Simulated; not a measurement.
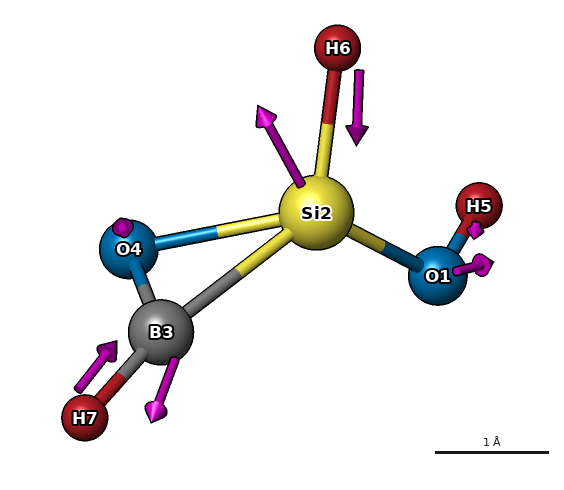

Arrows show the forces on the atoms, 4 Å of arrow for 1 eV/Å; forces under a tenth of the largest aren't drawn. Level of theory: ωB97M-V/def2-TZVPP.

List the force components in the frame of the picture (x right, y up, z towards the viewer), in eV/Å.

```csv
atom,Fx,Fy,Fz
O1,0.09,0.02,−0.10
Si2,−0.10,0.18,0.10
B3,−0.05,−0.14,0.15
O4,−0.01,0.04,−0.05
H5,−0.01,−0.04,0.02
H6,−0.01,−0.17,−0.03
H7,0.09,0.11,−0.09
```

The wB97M-V/def2-TZVPP single point behind this (7 atoms in its input) took 9 s on 2 threads of Arm Neoverse V1. The host was shared, and the program was a development build.
